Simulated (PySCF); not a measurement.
# C$_{4}$H$_{15}$NSi$_{3}$: what the fields show

Input file:

```
{"job": {"kind": "nmr", "xc": "PBE0", "basis": "pcSseg-1"}, "charge": 0, "multiplicity": 1}
C     -3.386766     0.219380     0.852649
Si    -1.604699    -0.396653     0.613459
C     -0.763013     0.758925    -0.612142
C     -0.103155     0.194415    -1.846037
C      0.739984     0.779397    -0.769009
N      1.595844    -0.001124     0.067177
Si     2.152562     0.821965     1.494298
Si     2.062807    -1.598263    -0.422284
H     -3.940723     0.215546    -0.081435
H     -3.413375     1.231444     1.245385
H     -3.921651    -0.415424     1.551327
H     -1.648757    -1.767252     0.079323
H     -0.917362    -0.410214     1.912122
H     -1.238010     1.725254    -0.750202
H     -0.186756     0.733631    -2.779776
H     -0.112609    -0.877406    -1.965790
H      1.167089     1.757503    -0.985755
H      1.044196     1.617174     2.028483
H      2.592494    -0.200672     2.435222
H      3.256314     1.728090     1.142840
H      2.460323    -1.562038    -1.833152
H      0.962736    -2.553537    -0.235423
H      3.197774    -1.973159     0.414674
```

Command:

```sh
OMP_NUM_THREADS=1 python probes_run.py task.json out
```

Geometry: GFN2-xTB.

All numbers below come from PySCF, PBE0/pcSseg-1, SCF density, gas phase, non-relativistic.

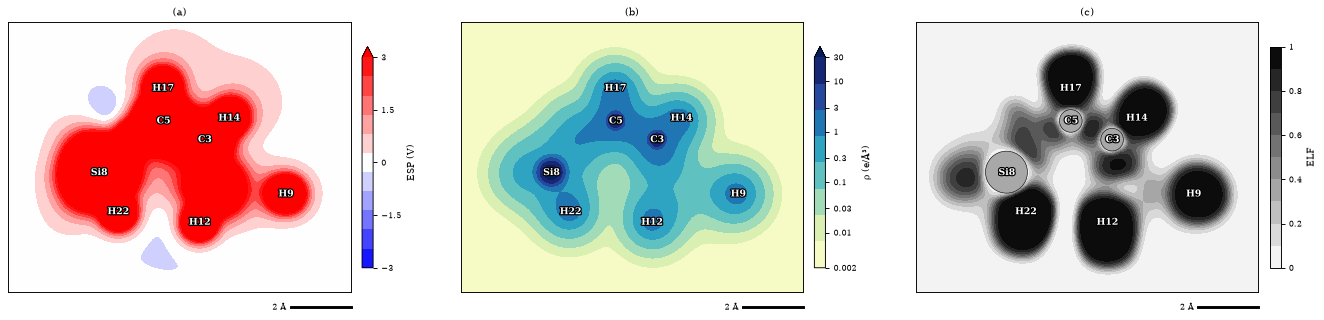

Figure 1. (a) molecular electrostatic potential; (b) total electron density; (c) electron localisation function on the plane of atoms C3, C5 and H17. Grey discs cover the atomic cores in the ELF map.

Question: Read the bonding off the picture.

Answer:
- The plane passes through C, Si and H nuclei.
- C–C (1.51 Å): ρ at the midpoint is about 1.6 e/Å³; the ELF peaks at about 0.85 between the atoms (localised, covalent bonding).
- C–H (1.09 Å): ρ is about 2 e/Å³ halfway; the ELF climbs to about 1 towards the hydrogen, as it does in any bond to H; a covalent bond by its length.
- Si–H (1.47 Å): ρ is about 0.81 e/Å³ halfway; the ELF climbs to about 1 towards the hydrogen.
- In this plane, outside the dense part of the molecule, the potential is most negative (−0.6 V) near N6, which lies off the plane.

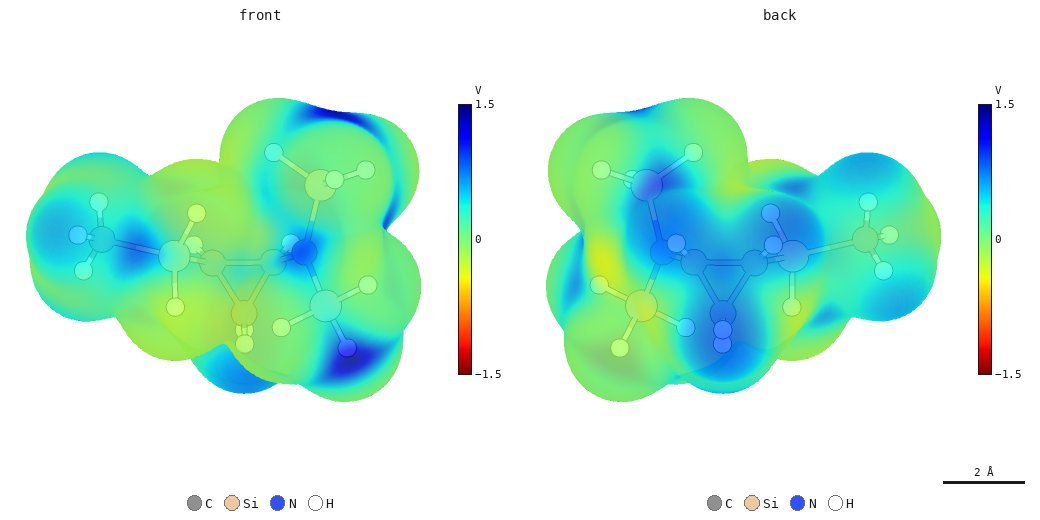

Figure 2. The electrostatic potential painted on the density surface at 0.002 e/bohr³, seen from the front and from behind; the colour scale runs from red (negative) to blue (positive).

Question: Describe the electrostatic potential map.

Answer: The most negative region (about −0.3 V, or −7 kcal/mol for a unit charge) lies over C5, N6 and H12, the most positive (about +1.3 V, or +30 kcal/mol for a unit charge) over Si7 and Si8.

Question: How polar is the molecule by this calculation?

Answer: Its dipole moment is 1.09 D.

The PBE0/pcSseg-1 NMR shielding run behind this (23 atoms in its input) took 2.9 min on one thread of Intel Xeon at 2.5 GHz, with a peak memory of 1 GiB. The host was shared with other jobs.
